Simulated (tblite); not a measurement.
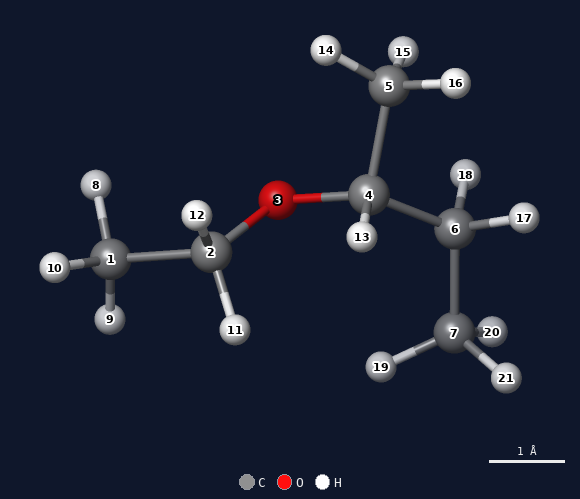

This is the input geometry for a relaxation of C$_{6}$H$_{14}$O. The picture is a ball-and-stick view, seen at a tilt.

Method: GFN2-xTB geometry optimisation, gas phase in tblite.

```xyz
21

C    -2.7349   -1.0685   -0.2531
C    -1.6231   -0.2975    0.4297
O    -0.5807   -0.0405   -0.4574
C     0.4148    0.6636    0.1869
C     0.5106    2.0268   -0.4760
C     1.7773    0.0855    0.0826
C     1.9873   -1.2900    0.6015
H    -2.8522   -0.6268   -1.2744
H    -2.4945   -2.1318   -0.2878
H    -3.6779   -0.8282    0.3017
H    -1.3150   -0.9079    1.3069
H    -2.1107    0.6249    0.8101
H     0.0850    0.7940    1.2698
H    -0.4751    2.5092   -0.5589
H     0.9420    1.8240   -1.4875
H     1.1811    2.6471    0.1556
H     2.4840    0.7854    0.6334
H     2.1039    0.1714   -0.9895
H     1.0988   -1.9325    0.6322
H     2.7546   -1.7708   -0.0693
H     2.5156   -1.2204    1.5979
```

Where does the relaxation end?

Answer. Over 148 geometry steps the energy falls by 79.8 kJ/mol. The largest move after the best rigid fit is that of H11, 0.97 Å. Largest moves by element: H 0.97 Å, C 0.36 Å, O 0.26 Å. Some distances before and after: C4–C6 1.484 → 1.532 Å, C6–H17 1.137 → 1.091 Å, C7–H20 1.127 → 1.087 Å, C6–C7 1.485 → 1.523 Å. Among the angles between lasting bonds that change: O3–C4–C6 115.5° → 106.7°, C6–C7–H19 116.0° → 109.7°, C2–O3–C4 109.7° → 115.7°. Among other motions, groups turn about O3–C4 by about 40°, C6–C7 by about 35°, C1–C2 by about 20°. Cost: 0.61 s on 1 thread of Intel(R) Xeon(R) 6975P-C, with other jobs on the host.

History of the run:

| step | E − E(0), kJ/mol |
| --- | --- |
| 0 | 0.00 |
| 1 | -29.11 |
| 2 | -37.10 |
| 3 | -42.88 |
| 4 | -48.29 |
| 5 | -52.33 |
| 6 | -54.70 |
| 7 | -56.43 |
| 8 | -57.92 |
| 9 | -59.23 |
| 10 | -60.35 |
| 17 | -67.22 |
| 25 | -73.92 |
| 32 | -75.48 |
| 39 | -77.21 |
| 46 | -78.25 |
| 54 | -78.55 |
| 61 | -78.67 |
| 68 | -78.79 |
| 75 | -78.87 |
| 83 | -79.08 |
| 90 | -79.36 |
| 97 | -79.44 |
| 104 | -79.47 |
| 112 | -79.56 |
| 119 | -79.60 |
| 126 | -79.62 |
| 133 | -79.67 |
| 141 | -79.76 |
| 148 | -79.80 |

The structure at the end:

```xyz
21

C    -2.6627   -1.1460   -0.2265
C    -1.7764   -0.0164    0.2759
O    -0.4881   -0.1909   -0.2636
C     0.5249    0.6264    0.2922
C     0.4330    2.0757   -0.1961
C     1.8644   -0.0004   -0.1068
C     2.0725   -1.3617    0.5443
H    -2.6974   -1.1274   -1.3121
H    -2.2590   -2.1042    0.0893
H    -3.6688   -1.0327    0.1680
H    -1.7275   -0.0317    1.3769
H    -2.2022    0.9511   -0.0309
H     0.4312    0.6154    1.3931
H    -0.5130    2.5243    0.0977
H     0.5114    2.1038   -1.2803
H     1.2398    2.6632    0.2341
H     2.6711    0.6773    0.1776
H     1.8716   -0.1114   -1.1919
H     1.2497   -2.0218    0.2842
H     3.0024   -1.8086    0.2015
H     2.1138   -1.2668    1.6276
```

The end point in the same view:

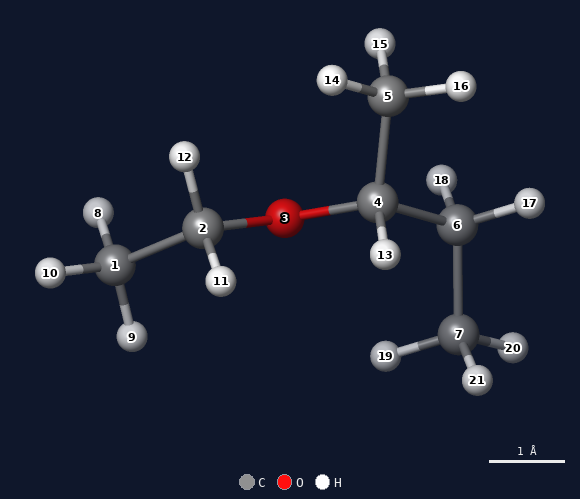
